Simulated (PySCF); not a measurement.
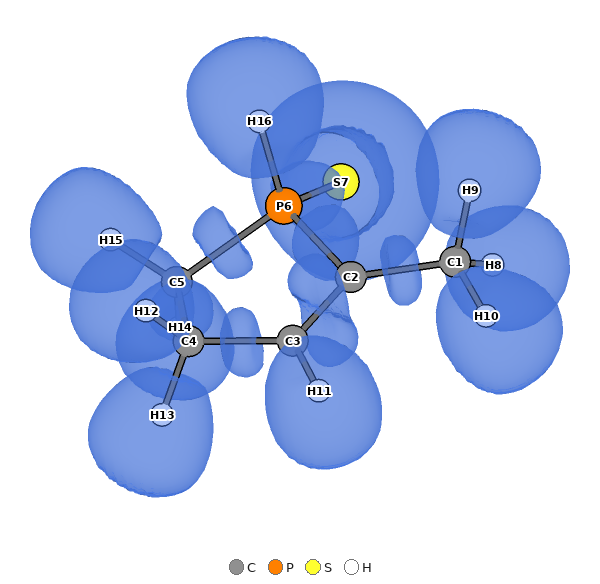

Figure. C5H9PS. Isosurface of the electron localisation function at 0.8 (blue), seen at an oblique angle. Core shells and regions of very low density are left out.

Geometry: PBE0-D3(BJ)/def2-SVP.

Level of theory: PySCF 2.14.0, B3LYP/def2-SVPD, SCF density, gas phase.

```xyz
16

C     2.2585   -0.5123    0.0835
C     0.7864   -0.3045    0.0487
C    -0.1823   -1.1877   -0.2327
C    -1.6120   -0.7202   -0.1957
C    -1.6184    0.8137   -0.1730
P     0.0575    1.3324    0.3797
S     0.8944    2.8959   -0.4155
H     2.7545    0.2299   -0.5624
H     2.6571   -0.3612    1.1007
H     2.5338   -1.5227   -0.2503
H     0.0402   -2.2365   -0.4616
H    -2.1073   -1.1302    0.7030
H    -2.1811   -1.1127   -1.0542
H    -1.7141    1.2341   -1.1861
H    -2.4079    1.2546    0.4511
H    -0.0384    1.3759    1.8053
```

> What do the ELF domains correspond to?

The surface consists of four regions between bonded C–C atoms (shared pairs), two regions between bonded C–P atoms (shared pairs), one region between bonded P–S atoms (shared pairs), nine regions around hydrogen nuclei and one ring or bowl of non-bonding electrons around S.

Values along some short contacts:
C–C (1.34 Å): the ELF peaks at about 0.90 between the atoms (a short, multiple covalent bond). C–P (1.82 Å): the ELF peaks at about 0.95 between the atoms, as expected for a covalent bond.

Timing: the TDDFT B3LYP/def2-SVPD run behind this (16 atoms in its input) needed 6.1 min of wall time on one thread of Arm Neoverse N1, with a peak memory of 0.95 GiB. The host was shared, so the time is rough.
